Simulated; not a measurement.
**Single-point calculation, with input and output: MoSe**

MoSe (P6₃/mmc, 4 atoms in the cell), computed with DFT, PBE, dispersion d3bj, plane waves, PAW, no spin polarisation.

The structure was made by swapping elements on the sites of another compound; it need not be a known phase. Figures and captions count atoms from 1; the log counts them from 0 in places.

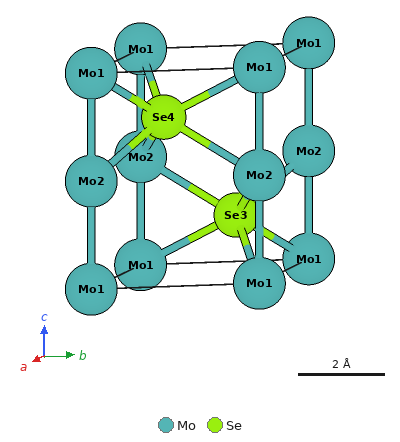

*The input geometry (ball-and-stick view of the cell of the calculation, seen slightly off an axis; atoms are numbered from 1 in the order of the input).*

Near neighbours in the crystal (not all of them lie inside the picture): Mo has 2 Mo at 2.56 Å and 6 Se at 2.67 Å; Se has 6 Mo at 2.67 Å.

## The input
```yaml
crystal:
  lattice:
    - [4.05753855, 0.0, 0.0]
    - [-2.028769275, 3.5139314611, 0.0]
    - [0.0, 0.0, 5.1260213249]
  atoms:
    - { symbol: Mo, position: [0.0, 0.0, 0.0] }
    - { symbol: Mo, position: [0.0, 0.0, 0.5] }
    - { symbol: Se, position: [0.3333333333, 0.6666666667, 0.25] }
    - { symbol: Se, position: [0.6666666667, 0.3333333333, 0.75] }
basis:
  ecutwfc: 420
kpoints:
  mp_grid: { grid: [12, 12, 10] }
hamiltonian:
  xc: pbe
  dispersion: d3bj
scf:
  occupations: { method: gaussian, width: 0.1 }
output:
  forces: true
  eigenvalues: true
  stress: true
```

Hardware: 1 thread of Intel Xeon (Granite Rapids), 192 GiB of memory available, shared host.

Run as:
```bash
dft run input.yaml --threads 1 --pin off --max-ram 2560MiB --backend cpu --events-out ev --progress --plain --runs-dir out
```

## The program's output
```
Engine: dft, x86_64-unknown-linux-gnu
Pseudopotentials: kind: paw
Pseudopotential: Mo, paw, valence charge 14, recommended cutoff 420 eV (normal), Mo.paw
Pseudopotential: Se, paw, valence charge 16, recommended cutoff 420 eV (normal), Se.paw
Functional definition: PBE
  parameter kappa = 0.804
  parameter beta = 0.06672455060314922
  exchange = pbe_x(kappa = kappa, mu = beta*pi^2/3)
  correlation = pbe_c(beta = beta)
Crystal: 4 atoms, lattice volume = 73.086 Å³
Basis set: ecut = 420 eV, 1409 PW (Γ), exchange–correlation on 60×60×72 points (8 copies of the dense FFT grid, shifted against one another)
Bands: 36, of which v1, the nominal top of the filled ones, is band 30 counted from 1 (29 counted from 0)
Symmetry: 24 space group operations
Space group: P63/mmc (ITA 194), of the structure as read, at distance tolerance 4.2e-5 Å
k-points: 114 of 1440
Non-local potential: Mo, projectors of the file, l = 0: 3, l = 1: 2, l = 2: 2, l = 3: 1
Non-local potential: Se, projectors of the file, l = 0: 2, l = 1: 2, l = 2: 3, l = 3: 1
PAW form: soft (Blöchl's): semilocal exchange-correlation on the pseudo side does not see the compensation charge
PAW one-centre angular grid: Mo, 590 points (default); XC on 64 Gauss nodes
PAW one-centre angular grid: Se, 590 points (default); XC on 64 Gauss nodes
Initial density: superposition of atomic densities (neutral atoms: chi_scale 0, normalization atom), corrected by the library's trained network
Initial wavefunctions: pseudopotential atomic-orbital guess
Functional: x = pbe(κ = 0.804, μ = 0.2195149727645171), c = pbe(β = 0.06672455060314922)
SCF iter   1: F=—  HF=-20852.053321 eV  |F-HF|=—  |Δ(HF+E_count)|=         —  Δρ=5.76e-3  dr2=1.54e-2  ethr=1.77e-3  ⟨swp⟩=5.3  Hψ=14726  notcnv=0
preconditioner: auto → LDOS  [metal: Δε(μ)=0.022 eV  Ē_g=7.043 eV  σ=0.100 eV  W_gap=0.12  n_scr=22 (ndim 8)  ℏωp=21.3 eV  f_vac=0.014  D(μ)=3.61/eV (n_scr^D=22)  β→1.0]
SCF iter   2: F=—  HF=-20852.052598 eV  |F-HF|=—  |Δ(HF+E_count)|=   7.23e-4  Δρ=1.29e-3  dr2=1.06e-3  ethr=2.57e-5  ⟨swp⟩=2.0  Hψ=6319  notcnv=0
SCF iter   3: F=—  HF=-20852.052503 eV  |F-HF|=—  |Δ(HF+E_count)|=   9.52e-5  Δρ=6.11e-4  dr2=2.88e-4  ethr=1.77e-6  ⟨swp⟩=2.0  Hψ=7310  notcnv=0  defer=1
SCF iter   4: F=—  HF=-20852.052374 eV  |F-HF|=—  |Δ(HF+E_count)|=   1.29e-4  Δρ=1.66e-4  dr2=2.50e-5  ethr=4.80e-7  ⟨swp⟩=2.0  Hψ=6884  notcnv=0  defer=1
SCF iter   5: F=—  HF=-20852.052355 eV  |F-HF|=—  |Δ(HF+E_count)|=   1.87e-5  Δρ=3.62e-5  dr2=1.37e-6  ethr=4.16e-8  ⟨swp⟩=2.2  Hψ=6048  notcnv=0  defer=1
SCF iter   6: F=-20852.052355 eV  HF=-20852.052355 eV  |F-HF|=1.39e-8  |Δ(HF+E_count)|=   3.92e-7  Δρ=5.67e-6  dr2=2.16e-8  ethr=1.67e-10  ⟨swp⟩=5.4  Hψ=19339  notcnv=0
SCF 1 converged in 6 iterations: F = -20852.052355 eV  dr2 = 2.16e-8
  greatest PAW one-centre occupation: 1.000 electrons in one spin orbital (limit 2), on the Se atom at site 3 (counted from 0), in its partial waves of l = 2
SCF converged after 6 iterations
Free energy (F): -20852.052355 eV
Harris-Foulkes:  -20852.052355 eV  (|F-HF|=1.39e-8)
Internal energy: -20852.034100 eV  (E = F + TS)
E sigma→0 (E₀):  -20852.043227 eV
Entropy (-TS):   -0.018255 eV (-4.564 meV/atom)
Fermi energy:    15.753091 eV
--- Per-component energies (eV) ---
  E_band       = -829.239905
  E_kinetic    = 1125.307420
  E_local      = -6138.489611  (includes V_loc(G=0)·N_el)
  E_nonlocal   = -898.825997
  E_hartree    = 2796.835164
  E_xc         = -575.547678
  E_vxc        = -654.964443  (∫ρ·V_xc dr)
  E_paw        = -10229.195352  (= ΣΔE_a)
  E_vpaw       = 144.059747  (= ΣTr[D̂ρ^β])
  E_aug_tail   = -0.001125  (compensation charges beyond the density's cutoff)
  E_ewald      = -6929.926256
  E_disp       = -2.190663  (pairwise vdW)
  E_smearing   = -0.018255  (= −TS)
  E_closure    = -0.000000  (closes the sum)
  Σ components = -20852.052355   (vs F -20852.052355, Δ=0.00e0)
--- Forces (eV/Å), atoms counted from 1 ---
  atom   1  Mo     0.00000000     0.00000000     0.00000000
  atom   2  Mo     0.00000000     0.00000000     0.00000000
  atom   3  Se    -0.00000000    -0.00000000     0.00000000
  atom   4  Se    -0.00000000     0.00000000     0.00000000
  max |Σ_I F_I| component: 9.25e-18 eV/Å
--- Stress (GPa, compression-positive) ---
       -4.978704       0.000000       0.000000
        0.000000      -4.978704       0.000000
        0.000000       0.000000      -5.067476
  P = ⅓ Tr σ = -5.0083 GPa (-50.083 kbar)
--- Band table (eV; the first three rows and the last of 114) ---
  k-point 0: bands = ["-45.4691", "-45.2404", "-33.1644", "-33.1644", "-33.1640", "-33.1640", "-33.1639", "-33.1639", "-33.1622", "-33.1622", "-33.1563", "-33.1557", "-20.4201", "-19.5542", "-19.5542", "-19.3453", "-19.3453", "-18.7920", "0.2438", "2.3728", "8.9590", "9.5532", "9.5532", "11.7051", "12.9708", "12.9708", "13.3445", "13.3445", "14.7060", "14.7246", "14.7246", "17.8012", "17.8012", "18.0055", "18.7505", "20.1237"]
  k-point 1: bands = ["-45.4636", "-45.2461", "-33.1645", "-33.1645", "-33.1640", "-33.1640", "-33.1637", "-33.1637", "-33.1622", "-33.1622", "-33.1563", "-33.1558", "-20.3832", "-19.5492", "-19.5492", "-19.3505", "-19.3505", "-18.8353", "0.2840", "2.2984", "9.0771", "9.6050", "9.6050", "11.8250", "13.0353", "13.0353", "13.0389", "13.0389", "14.4753", "15.0028", "15.0028", "17.6348", "17.6348", "17.9642", "19.0275", "20.0544"]
  k-point 2: bands = ["-45.4477", "-45.2627", "-33.1647", "-33.1647", "-33.1642", "-33.1642", "-33.1634", "-33.1634", "-33.1622", "-33.1622", "-33.1563", "-33.1558", "-20.2754", "-19.5346", "-19.5346", "-19.3656", "-19.3656", "-18.9598", "0.4025", "2.0943", "9.4118", "9.7591", "9.7591", "12.1387", "12.4627", "12.4627", "13.2270", "13.2270", "13.9689", "15.4096", "15.4096", "17.3463", "17.3463", "17.7328", "19.6953", "19.8455"]
  k-point 113: bands = ["-45.3547", "-45.3547", "-33.1640", "-33.1640", "-33.1639", "-33.1639", "-33.1632", "-33.1632", "-33.1624", "-33.1624", "-33.1558", "-33.1558", "-19.6319", "-19.6319", "-19.4768", "-19.4768", "-19.4737", "-19.4737", "1.5858", "1.5858", "9.4262", "9.4262", "10.5777", "10.5777", "11.6056", "11.6056", "14.8962", "14.8962", "14.9050", "14.9050", "16.2593", "16.2593", "16.3490", "16.3490", "19.4899", "19.4899"]
```

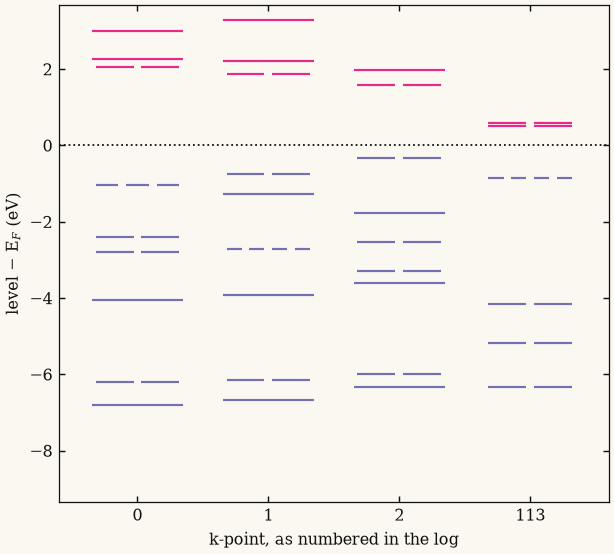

*Kohn–Sham levels near the Fermi level (dotted) at the few k-points that the log prints; levels within 0.02 eV of each other stand side by side.*

The system is metallic on the full mesh.

## Key numbers

```tsv
quantity	value
outcome	converged
space group (tolerance 0.01 Å)	P6₃/mmc (194)
electrons treated	60
free energy	−20852.0524 eV
Fermi energy	15.753 eV
gap on the k-point mesh	none (metallic)
pressure	−5.01 GPa
largest force (length of the vector)	under 0.001 eV/Å
wall time	6.3 s
peak memory	0.52 GiB
```

## Remarks

Settings chosen away from the usual ones: hamiltonian.dispersion set to d3bj. The cell is under a tension of 5.0 GPa at this level, so it is not at its equilibrium volume.
